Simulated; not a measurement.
# Calculations on C$_{2}$H$_{7}$B$_{2}$N

## 1. Relaxation

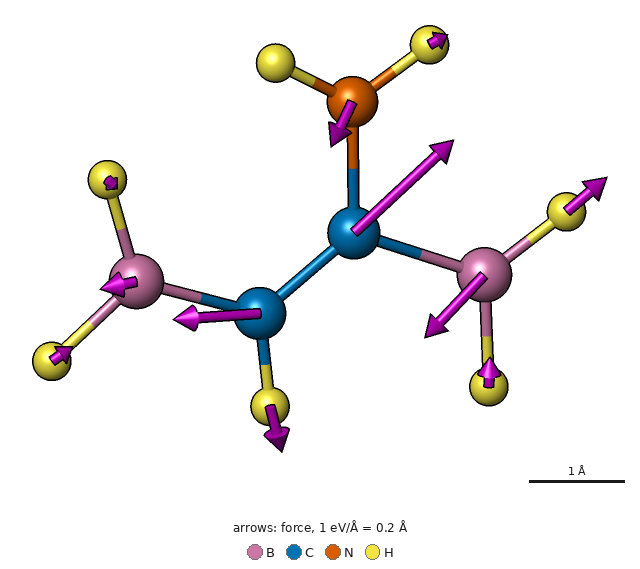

Starting geometry of C$_{2}$H$_{7}$B$_{2}$N with the computed forces as purple arrows. The picture is a ball-and-stick view, seen at a tilt.

The run was meant to prepare an end point of a later path (torsion) calculation, from a guessed geometry; whether the relaxed structure still is that end point isn't judged here.

The calculation used an electronic-structure code, RKS PBE-D4/STO-3G.

The input:
```yaml
crystal:
  periodic: [false, false, false]
  atoms:
    - { symbol: B, position_ang: [-1.4548, 1.4086, 0.2949] }
    - { symbol: C, position_ang: [-0.9075, 0.0001, 0.3683] }
    - { symbol: C, position_ang: [0.2848, -0.3684, -0.0688] }
    - { symbol: B, position_ang: [0.8298, -1.8599, 0.1066] }
    - { symbol: "N", position_ang: [1.2476, 0.5387, -0.6733] }
    - { symbol: H, position_ang: [-2.5939, 1.6622, 0.693] }
    - { symbol: H, position_ang: [-0.8905, 2.3708, -0.1704] }
    - { symbol: H, position_ang: [-1.5237, -0.7167, 0.8089] }
    - { symbol: H, position_ang: [1.8273, -2.2042, -0.2127] }
    - { symbol: H, position_ang: [0.0299, -2.6623, 0.6222] }
    - { symbol: H, position_ang: [2.1739, 0.2125, -0.9495] }
    - { symbol: H, position_ang: [1.0541, 1.5635, -0.785] }
basis:
  gaussian: { orbitals: STO-3G }
hamiltonian:
  xc: pbe
  dispersion: d4
relax:
  f_tol: 0.015
  max_steps: 40
```

Command:
```bash
dft run input.yaml --threads 1 --pin off --max-ram 2048MiB --backend cpu --events-out ev --progress --plain --runs-dir out
```

Q: What follows when this structure is relaxed?

A: It isn't relaxed: the largest force vector, on C3, is 7.28 eV/Å. The final displacements follow the starting forces only in part (cosine between the two patterns 0.32). The energy falls by 68.7 kJ/mol in 10 geometry steps. Largest force component: 6.8 eV/Å at the start, 0.0048 eV/Å at the end. The largest moves after the best rigid fit, 0.18 Å, are those of N5 and H7. Largest moves by element: H 0.18 Å, N 0.18 Å, C 0.07 Å, B 0.06 Å. Some distances before and after: C2–C3 1.322 → 1.418 Å, B4–H9 1.102 → 1.182 Å, B4–H10 1.245 → 1.179 Å, C2–H8 1.043 → 1.105 Å. Among the angles between lasting bonds that change: C3–C2–H8 118.7° → 113.0°, C2–B1–H7 126.2° → 120.8°, H6–B1–H7 113.1° → 118.2°.

Limits of the set-up: STO-3G is a minimal basis, so the numbers are rough.

## 2. Relaxation

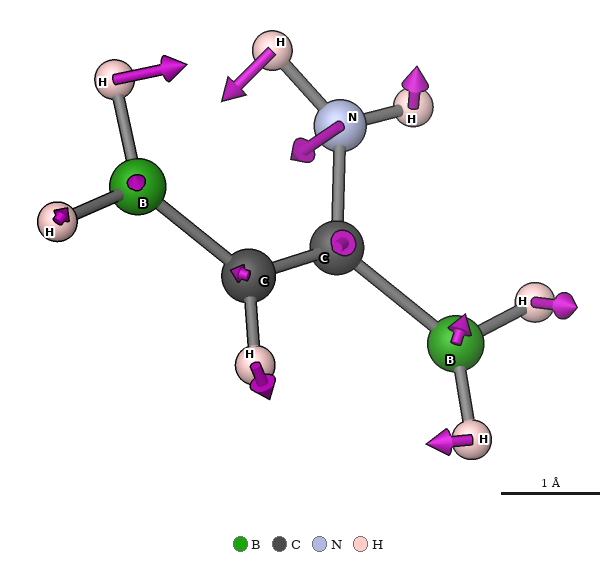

This is a relaxation of C₂H₇B₂N. The starting structure is drawn; purple arrows show the displacements, 5 times their true length. The two geometries are superimposed by the best rigid fit.

A ball-and-stick model, seen at a tilt.

The run was meant to prepare an end point of a later path (torsion) calculation, from a guessed geometry; whether the relaxed structure still is that end point isn't judged here.

Computed with an electronic-structure code, RKS PBE-D4/STO-3G. Settings: no spin polarisation; force threshold 0.015 eV/Å; at most 40 steps.

### Describe the change and its energy.

The largest move after the best rigid fit is that of the N atom, 0.17 Å. Largest moves by element: N 0.17 Å, H 0.17 Å, C 0.09 Å, B 0.07 Å. Some distances before and after: C–C 1.322 → 1.418 Å, B–H 1.102 → 1.179 Å, B–H 1.245 → 1.182 Å, C–H 1.043 → 1.105 Å. Among the angles between lasting bonds that change: C–C–H 118.7° → 113.1°, C–B–H 126.2° → 120.8°, H–B–H 113.1° → 118.2°. Over 11 accepted moves (15 points after the start) the energy falls by 16.5 kcal/mol. The largest force component goes from 6.3 to 0.0059 eV/Å. The line search rejected the trial steps at points 2, 8, 10, 12 of the run, counted from 0.

Limits of the set-up: STO-3G is a minimal basis, so the numbers are rough.

## 3. Path

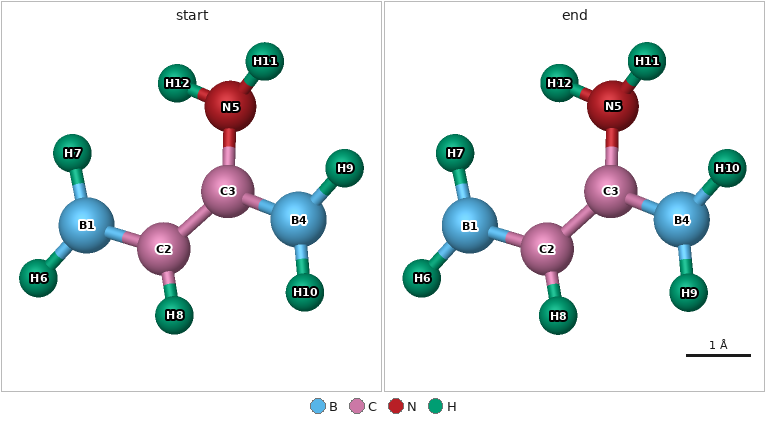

The two relaxed end points of a path for C₂H₇B₂N. The picture is a ball-and-stick view, seen at a tilt.

Method: RKS PBE-D4/STO-3G.

Input
```yaml
crystal:
  periodic: [false, false, false]
  atoms:
    - { symbol: B, position_ang: [-1.463782, 1.461504, 0.320301] }
    - { symbol: C, position_ang: [-0.959461, 0.040056, 0.346792] }
    - { symbol: C, position_ang: [0.309971, -0.396538, -0.11066] }
    - { symbol: B, position_ang: [0.809422, -1.84829, 0.125371] }
    - { symbol: "N", position_ang: [1.163678, 0.466486, -0.81338] }
    - { symbol: H, position_ang: [-2.555891, 1.723647, 0.676051] }
    - { symbol: H, position_ang: [-0.76639, 2.345197, -0.043133] }
    - { symbol: H, position_ang: [-1.569901, -0.776567, 0.772206] }
    - { symbol: H, position_ang: [1.928213, -2.138871, -0.120084] }
    - { symbol: H, position_ang: [0.0727, -2.650882, 0.575533] }
    - { symbol: H, position_ang: [2.182551, 0.228985, -0.869481] }
    - { symbol: H, position_ang: [0.92589, 1.490173, -0.825317] }
basis:
  gaussian: { orbitals: STO-3G }
hamiltonian:
  xc: pbe
  dispersion: d4
neb:
  order_check: false
  images: 7
  f_tol: 0.05
  max_iterations: 60
  initial_path: idpp
  final_atoms:
    - { symbol: B, position_ang: [-1.46367222, 1.46138942, 0.32034583] }
    - { symbol: C, position_ang: [-0.96043588, 0.03949394, 0.34501317] }
    - { symbol: C, position_ang: [0.30939185, -0.39698391, -0.11176789] }
    - { symbol: B, position_ang: [0.80974318, -1.84821736, 0.12555229] }
    - { symbol: "N", position_ang: [1.1636632, 0.46640842, -0.81335387] }
    - { symbol: H, position_ang: [-2.5548136, 1.72414684, 0.67824233] }
    - { symbol: H, position_ang: [-0.76651604, 2.34516856, -0.04323508] }
    - { symbol: H, position_ang: [-1.57168859, -0.77693245, 0.76969862] }
    - { symbol: H, position_ang: [0.07289961, -2.65163521, 0.57396551] }
    - { symbol: H, position_ang: [1.92965924, -2.13728038, -0.11678519] }
    - { symbol: H, position_ang: [2.18246905, 0.22925784, -0.86838394] }
    - { symbol: H, position_ang: [0.92630021, 1.49008429, -0.82509278] }
```

Command:
```bash
dft run input.yaml --threads 1 --pin off --max-ram 2048MiB --backend cpu --events-out ev --progress --plain --runs-dir out
```

> What barrier does the band find between them, and by what path?

The barrier is about 27.6 kJ/mol in both directions, with image 4 at the top; the ends have the same energy. The motion is a rotation about the C3–B4 bond by about 180°. No bond forms or breaks between the ends. Bond angles that change up to the highest image, for instance: C2–C3–B4 121.8° → 115.1°, B4–C3–N5 117.1° → 122.2°. The band is converged.

Energies of the converged images:

```tsv
image	path (Å)	E (kJ/mol)
0	0.00	0.0
1	0.64	1.4
2	1.28	7.8
3	1.93	19.6
4	2.57	27.6
5	3.13	20.7
6	3.69	8.8
7	4.25	1.8
8	4.80	0.0
```

The geometry at the top of the path:

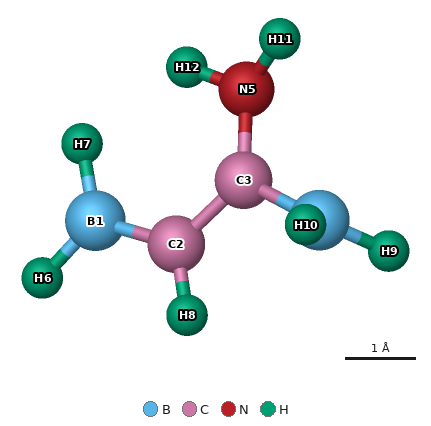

Limits of the set-up: STO-3G is a minimal basis, so the numbers are rough.

Wall times: PBE-D4/STO-3G relaxation (2 runs, 12 atoms), 8.8 to 12 s each; PBE-D4/STO-3G vibrational analysis, 38 s; PBE-D4/STO-3G path search (12 atoms), 58 s. They ran on one thread of AMD EPYC 9R45 (Zen 5). Each time covers all that its run computed. The hosts were shared, and the program was a development build.
